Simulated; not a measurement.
## CH₁₀O₂Si: geometry relaxation (part 1 of 2)

System: CH₁₀O₂Si.
Method: UKS B3LYP-D4/def2-SVP.

The input holds or restrains some coordinates. It belongs to a series of runs on one base structure; here: pulled along the bonds that form and break, towards end A. Figures and captions count atoms from 1; the log counts them from 0 in places.

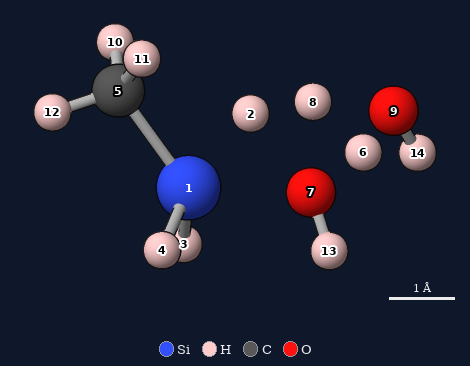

**Figure 1.** The structure as given in the input (ball-and-stick view, seen at a tilt; atoms are numbered from 1 in the order of the input). Bond lengths as drawn: C–H 1.08 to 1.09 Å, C–Si 1.90 Å, H–O 0.95 to 0.96 Å and H–Si 1.47 to 1.49 Å.

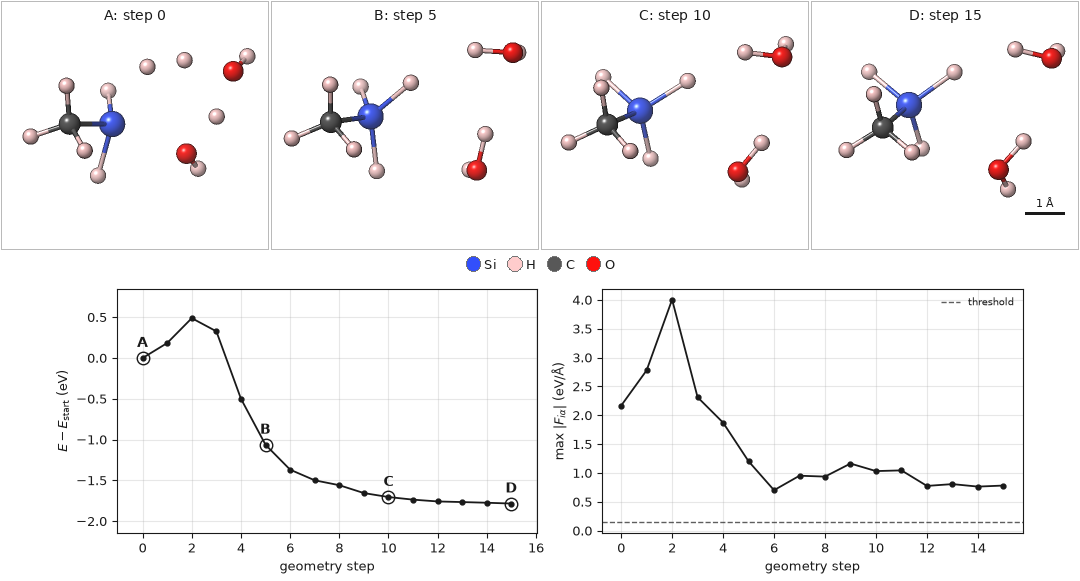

**Figure 2.** Frames of the restrained relaxation (ball-and-stick view, seen at a tilt) above the curves, on which the letters mark them (the first geometry is step 0 here and step 1 in the log).

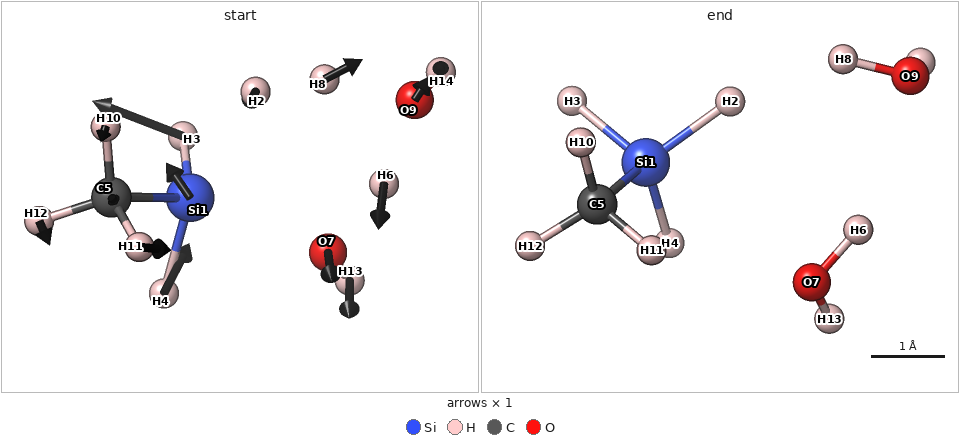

**Figure 3.** Before (left) and after (right) the restrained relaxation, at one scale (ball-and-stick view, seen at a tilt). The black arrows give the displacements, at true length. The atom that moves furthest after the best rigid fit is H3 (1.38 Å). Largest moves by element: H 1.38 Å, O 0.87 Å, Si 0.63 Å, C 0.17 Å. Distances before and after: Si1–H2 1.876 → 1.450 Å, H6–O7 1.276 → 0.970 Å, Si1–H3 1.466 → 1.500 Å, C5–H10 1.085 → 1.102 Å. New bonds form: H6–O7 (1.28 → 0.97 Å), H8–O9 (1.28 → 0.97 Å), Si1–H2 (1.88 → 1.45 Å). Among the angles that change: H3–Si1–C5 128.5° → 109.6°, H4–Si1–C5 100.7° → 113.5°, H3–Si1–H4 100.4° → 106.7°. Over 15 geometry steps the energy falls by 1.784 eV. The largest force component goes from 2.2 to 0.78 eV/Å. (Atoms are counted from 1 in the order of the input.)

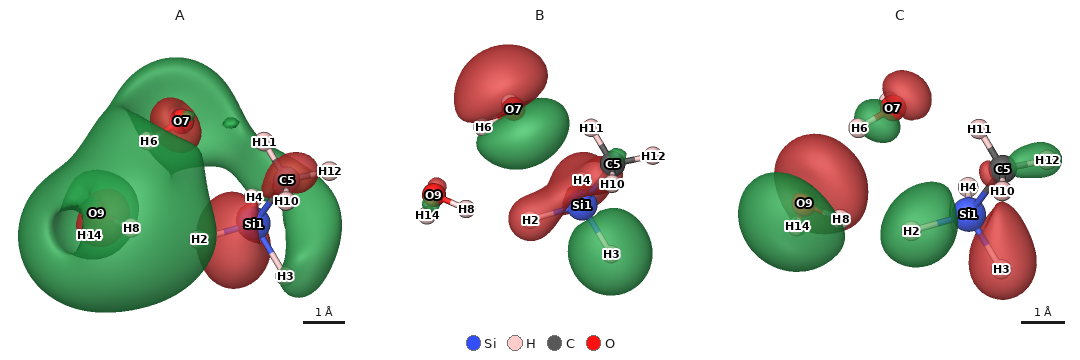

**Figure 4.** Three frontier orbitals at ±0.06 Å⁻³ᐟ² (green and red are the two phases). C is the HOMO−1 (α) (−8.63 eV). B is the HOMO (α) (−8.08 eV). A is the LUMO (α) (0.60 eV). By Hirshfeld shares it lies mainly on H14 (20 %), O9 (15 %), H8 (15 %) and Si1 (15 %). The HOMO–LUMO gap is 8.68 eV between the orbital energies.

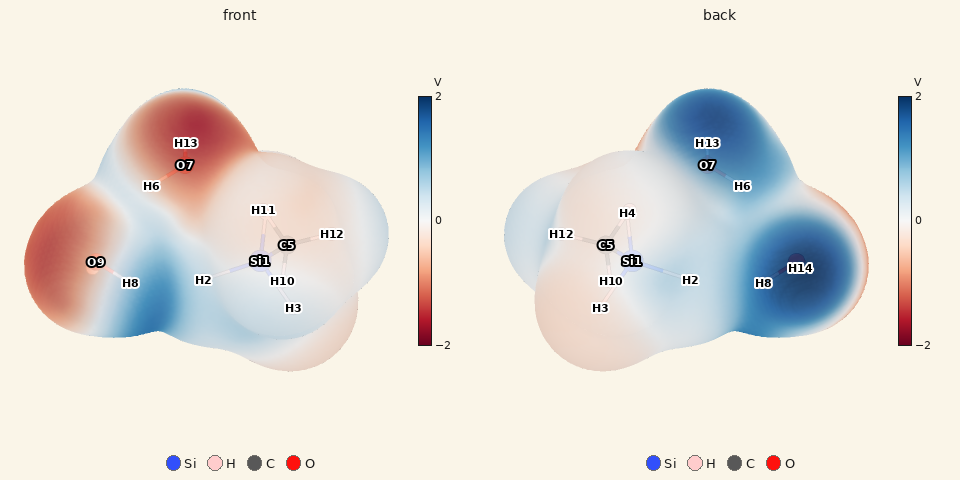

**Figure 5.** The electrostatic potential painted on the density surface at 0.001 e/bohr³, seen at a tilt and from behind; the colour scale runs from red (negative) to blue (positive).

The input and output of the run follow.

### Input file
```yaml
crystal:
  periodic: [false, false, false]
  atoms:
    - { symbol: Si, position_ang: [-0.6002, -0.1737, -0.7731] }
    - { symbol: H, position_ang: [0.9675, -0.7062, 0.109] }
    - { symbol: H, position_ang: [-0.8052, -1.6141, -0.957] }
    - { symbol: H, position_ang: [-1.9636, 0.3373, -1.1118] }
    - { symbol: C, position_ang: [0.4806, 1.0061, -1.7927] }
    - { symbol: H, position_ang: [-0.0935, -0.0652, 1.9247] }
    - { symbol: O, position_ang: [-1.0207, 0.3822, 1.1709] }
    - { symbol: H, position_ang: [1.1914, -0.7719, 1.063] }
    - { symbol: O, position_ang: [0.9564, -0.6713, 2.3197] }
    - { symbol: H, position_ang: [1.5082, 0.672, -1.8892] }
    - { symbol: H, position_ang: [0.4965, 1.9972, -1.3497] }
    - { symbol: H, position_ang: [0.0677, 1.1022, -2.7926] }
    - { symbol: H, position_ang: [-1.8671, 0.041, 1.4478] }
    - { symbol: H, position_ang: [0.6821, -1.5358, 2.6311] }
magnetization:
  spin_polarized: true
basis:
  gaussian: { orbitals: def2-SVP }
hamiltonian:
  xc: b3lyp
  dispersion: d4
relax:
  f_tol: 0.15
  max_steps: 25
  restrain:
    - { distance: [0, 6], at: 3.07, k: 30.0 }
    - { distance: [5, 8], at: 2.27, k: 30.0 }
    - { distance: [7, 1], at: 1.92, k: 30.0 }
    - { distance: [0, 1], at: 1.42, k: 30.0 }
    - { distance: [5, 6], at: 0.97, k: 30.0 }
    - { distance: [7, 8], at: 0.97, k: 30.0 }
output:
  orbitals: {}
```

Launched with:
```bash
dft run input.yaml --threads 4 --pin off --max-ram 5120MiB --backend cpu --events-out ev --progress --plain --runs-dir out
```

### Output
```
The last accepted step is kept in [file] (removed where the run ends without a failure and the disk answers)
Engine: dft, aarch64-unknown-linux-gnu
Functional definition: B3LYP
  parameter a0 = 0.2
  parameter ax = 0.72
  parameter ac = 0.81
  exchange = (1 - a0 - ax)*slater_x + ax*b88_x + a0*exact_x
  correlation = (1 - ac)*vwn_rpa_c + ac*lyp_c
1168 factors; integrals over basis functions are off by at most 6.3e-4 eV
mean field evaluation 1: about -13153.6734 eV, gradient 5.2e1 eV
mean field evaluation 2: about -13139.3760 eV, gradient 7.8e1 eV
mean field evaluation 4: about -13164.1616 eV, gradient 3.5e0 eV
mean field evaluation 8: about -13164.2331 eV, gradient 2.6e-1 eV
mean field evaluation 16: about -13164.2333 eV, gradient 5.8e-5 eV
mean field -13164.23334063 eV, -483.7766522304 hartree, gradient 5.8e-5 eV, S^2 0.000000; 0 other end points of the search recorded, 0 dependent functions left out
the calculation of the forces begins
reference -13164.23360709 eV, -483.7766620227 hartree; 23, 23 occupied and 87, 87 virtual orbitals, 1168 factors
relax step   1: F+E_penalty+E_count = -13164.60925391 eV  Δ(F+E_penalty+E_count) = +0.000e0 eV  max|allowed force component| = 2.168e0 eV/Å  E_restraint = 49.17624868 eV  max|allowed force component, restraints' pulls added| = 3.691e1 eV/Å  Δτ_max = 0.0000 Å  (27 SCF iters, accepted)
  distance Si 0 - O 6 = 2.0652 Å
  distance H 5 - O 8 = 1.2750 Å
  distance H 7 - H 1 = 0.9821 Å
  distance Si 0 - H 1 = 1.8760 Å
  distance H 5 - O 6 = 1.2760 Å
  distance H 7 - O 8 = 1.2824 Å
these checks for a lower state are left out or cut short: starts, cluster_reference, orbital_swaps, neighbouring_geometries, increment
1169 factors; integrals over basis functions are off by at most 7.3e-4 eV
mean field -13164.08733914 eV, -483.7712867745 hartree, gradient 4.7e-5 eV, S^2 0.000000; 0 other end points of the search recorded, 0 dependent functions left out
[... from here on the field's lines of each further geometry are left out, up to the last ...]
relax step   2: F+E_penalty+E_count = -13164.42539475 eV  Δ(F+E_penalty+E_count) = +1.839e-1 eV  max|allowed force component| = 2.780e0 eV/Å  E_restraint = 23.66835385 eV  max|allowed force component, restraints' pulls added| = 2.484e1 eV/Å  Δτ_max = 0.1927 Å  (30 SCF iters, accepted)
relax step   3: F+E_penalty+E_count = -13164.12059857 eV  Δ(F+E_penalty+E_count) = +3.048e-1 eV  max|allowed force component| = 4.005e0 eV/Å  E_restraint = 5.96881614 eV  max|allowed force component, restraints' pulls added| = 8.938e0 eV/Å  Δτ_max = 0.1956 Å  (31 SCF iters, accepted)
relax step   4: F+E_penalty+E_count = -13164.28203964 eV  Δ(F+E_penalty+E_count) = -1.614e-1 eV  max|allowed force component| = 2.314e0 eV/Å  E_restraint = 0.93450814 eV  max|allowed force component, restraints' pulls added| = 4.301e0 eV/Å  Δτ_max = 0.1948 Å  (29 SCF iters, accepted)
relax step   5: F+E_penalty+E_count = -13165.10824668 eV  Δ(F+E_penalty+E_count) = -8.262e-1 eV  max|allowed force component| = 1.874e0 eV/Å  E_restraint = 0.01899134 eV  max|allowed force component, restraints' pulls added| = 1.082e0 eV/Å  Δτ_max = 0.1922 Å  (28 SCF iters, accepted)
relax step   6: F+E_penalty+E_count = -13165.67251426 eV  Δ(F+E_penalty+E_count) = -5.643e-1 eV  max|allowed force component| = 1.204e0 eV/Å  E_restraint = 0.01688420 eV  max|allowed force component, restraints' pulls added| = 7.010e-1 eV/Å  Δτ_max = 0.1945 Å  (28 SCF iters, accepted)
relax step   7: F+E_penalty+E_count = -13165.97755835 eV  Δ(F+E_penalty+E_count) = -3.050e-1 eV  max|allowed force component| = 7.029e-1 eV/Å  E_restraint = 0.02850666 eV  max|allowed force component, restraints' pulls added| = 6.080e-1 eV/Å  Δτ_max = 0.1961 Å  (28 SCF iters, accepted)
relax step   8: F+E_penalty+E_count = -13166.10778071 eV  Δ(F+E_penalty+E_count) = -1.302e-1 eV  max|allowed force component| = 9.536e-1 eV/Å  E_restraint = 0.01815286 eV  max|allowed force component, restraints' pulls added| = 4.979e-1 eV/Å  Δτ_max = 0.2000 Å  (27 SCF iters, accepted)
relax step   9: F+E_penalty+E_count = -13166.16793183 eV  Δ(F+E_penalty+E_count) = -6.015e-2 eV  max|allowed force component| = 9.383e-1 eV/Å  E_restraint = 0.02995744 eV  max|allowed force component, restraints' pulls added| = 1.495e0 eV/Å  Δτ_max = 0.1933 Å  (28 SCF iters, accepted)
relax step  10: F+E_penalty+E_count = -13166.26432916 eV  Δ(F+E_penalty+E_count) = -9.640e-2 eV  max|allowed force component| = 1.164e0 eV/Å  E_restraint = 0.01558353 eV  max|allowed force component, restraints' pulls added| = 3.416e-1 eV/Å  Δτ_max = 0.2000 Å  (28 SCF iters, accepted)
relax step  11: F+E_penalty+E_count = -13166.31279798 eV  Δ(F+E_penalty+E_count) = -4.847e-2 eV  max|allowed force component| = 1.034e0 eV/Å  E_restraint = 0.02033644 eV  max|allowed force component, restraints' pulls added| = 6.002e-1 eV/Å  Δτ_max = 0.1968 Å  (28 SCF iters, accepted)
relax step  12: F+E_penalty+E_count = -13166.34484561 eV  Δ(F+E_penalty+E_count) = -3.205e-2 eV  max|allowed force component| = 1.046e0 eV/Å  E_restraint = 0.01231909 eV  max|allowed force component, restraints' pulls added| = 2.735e-1 eV/Å  Δτ_max = 0.1597 Å  (27 SCF iters, accepted)
relax step  13: F+E_penalty+E_count = -13166.36687244 eV  Δ(F+E_penalty+E_count) = -2.203e-2 eV  max|allowed force component| = 7.769e-1 eV/Å  E_restraint = 0.01309400 eV  max|allowed force component, restraints' pulls added| = 2.633e-1 eV/Å  Δτ_max = 0.1372 Å  (28 SCF iters, accepted)
relax step  14: F+E_penalty+E_count = -13166.37457464 eV  Δ(F+E_penalty+E_count) = -7.702e-3 eV  max|allowed force component| = 8.084e-1 eV/Å  E_restraint = 0.01316104 eV  max|allowed force component, restraints' pulls added| = 2.016e-1 eV/Å  Δτ_max = 0.0460 Å  (26 SCF iters, accepted)
relax step  15: F+E_penalty+E_count = -13166.38278078 eV  Δ(F+E_penalty+E_count) = -8.206e-3 eV  max|allowed force component| = 7.651e-1 eV/Å  E_restraint = 0.01431269 eV  max|allowed force component, restraints' pulls added| = 7.651e-1 eV/Å  Δτ_max = 0.1950 Å  (28 SCF iters, accepted)
the calculation of the forces begins
reference -13166.08961173 eV, -483.8448689350 hartree; 23, 23 occupied and 87, 87 virtual orbitals, 1168 factors
relax step  16: F+E_penalty+E_count = -13166.39276743 eV  Δ(F+E_penalty+E_count) = -9.987e-3 eV  max|allowed force component| = 7.833e-1 eV/Å  E_restraint = 0.01469389 eV  max|allowed force component, restraints' pulls added| = 4.055e-2 eV/Å  Δτ_max = 0.0764 Å  (25 SCF iters, accepted)
  distance Si 0 - O 6 = 3.0724 Å
  distance H 5 - O 8 = 2.2613 Å
  distance H 7 - H 1 = 1.9211 Å
  distance Si 0 - H 1 = 1.4499 Å
  distance H 5 - O 6 = 0.9703 Å
  distance H 7 - O 8 = 0.9693 Å
1168 factors; integrals over basis functions are off by at most 1.0e-3 eV
mean field evaluation 128: about -13166.0893 eV, gradient 1.1e-3 eV
mean field -13166.08933869 eV, -483.8448589009 hartree, gradient 6.6e-5 eV, S^2 0.000000; 1 other end points of the search recorded, 0 dependent functions left out
the calculation of the forces begins
reference -13166.08961173 eV, -483.8448689350 hartree; 23, 23 occupied and 87, 87 virtual orbitals, 1168 factors
Total energy: -13166.39304047 eV, -483.8560197355 hartree
Atom 0 at    -0.386786    -0.648690    -1.139423 Å, force    -0.394977     0.277573    -0.783260 eV/Å
Atom 1 at     0.331900    -1.181174     0.001762 Å, force     0.405572    -0.318078     0.685975 eV/Å
Atom 2 at    -0.229747    -1.670602    -2.225903 Å, force    -0.010085     0.005026     0.006291 eV/Å
Atom 3 at    -1.840732    -0.587755    -0.814389 Å, force    -0.002251     0.000368     0.005194 eV/Å
Atom 4 at     0.321810     0.995934    -1.712419 Å, force    -0.008058    -0.004857    -0.005990 eV/Å
Atom 5 at    -0.263070     0.682881     1.889506 Å, force     0.145086    -0.180874     0.093247 eV/Å
Atom 6 at    -0.802683     1.205166     1.275114 Å, force     0.022641     0.034693     0.033317 eV/Å
Atom 7 at     1.403167    -0.980616     1.583736 Å, force     0.041565    -0.016903     0.039878 eV/Å
Atom 8 at     1.144963    -0.971253     2.517933 Å, force    -0.159924     0.211685    -0.098261 eV/Å
Atom 9 at     1.395663     0.901022    -1.941495 Å, force    -0.001858    -0.005058     0.003906 eV/Å
Atom 10 at     0.185372     1.738217    -0.914133 Å, force    -0.000557     0.016866     0.000152 eV/Å
Atom 11 at    -0.186974     1.345902    -2.625036 Å, force    -0.008433    -0.000102     0.012234 eV/Å
Atom 12 at    -1.710023     0.960614     1.498557 Å, force    -0.013560    -0.009871    -0.001573 eV/Å
Atom 13 at     0.637243    -1.789845     2.606290 Å, force    -0.015161    -0.010469     0.008891 eV/Å
Dipole moment:    -0.153497    -0.321433     0.105453 e Å
```

### Trajectory as extended XYZ (Å, eV, eV/Å), 16 frames, from step=1 to step=16
```
14
Properties=species:S:1:pos:R:3:forces:R:3 step=1 energy=-13164.60925
Si   -0.6002   -0.1737   -0.7731   -0.2521   1.2151   1.9678
H     0.9675   -0.7062    0.1090    0.1147   0.0298  -0.3045
H    -0.8052   -1.6141   -0.9570    0.2129  -0.4746  -0.2753
H    -1.9636    0.3373   -1.1118   -0.2944   0.0926  -0.0235
C     0.4806    1.0061   -1.7927   -0.0701  -0.7850   0.1554
H    -0.0935   -0.0652    1.9247    0.4027  -0.4962  -0.0915
O    -1.0207    0.3822    1.1709    2.1676  -0.6112  -1.1742
H     1.1914   -0.7719    1.0630   -0.5043   0.0282   0.3928
O     0.9564   -0.6713    2.3197   -0.8479   1.3999  -0.7252
H     1.5082    0.6720   -1.8892    0.5153  -0.2027   0.0468
H     0.4965    1.9972   -1.3497   -0.1396   0.4460   0.3798
H     0.0677    1.1022   -2.7926   -0.3681   0.0764  -0.5048
H    -1.8671    0.0410    1.4478   -0.7769  -0.1917   0.0844
H     0.6821   -1.5358    2.6311   -0.1598  -0.5267   0.0719
```

Time and hardware: the B3LYP-D4/def2-SVP relaxation behind this (14 atoms in its input) took 57 s of wall time on 4 threads of Arm Neoverse N1, with a peak memory of 0.32 GiB. The host was shared, so the time is rough. The program was a development build.
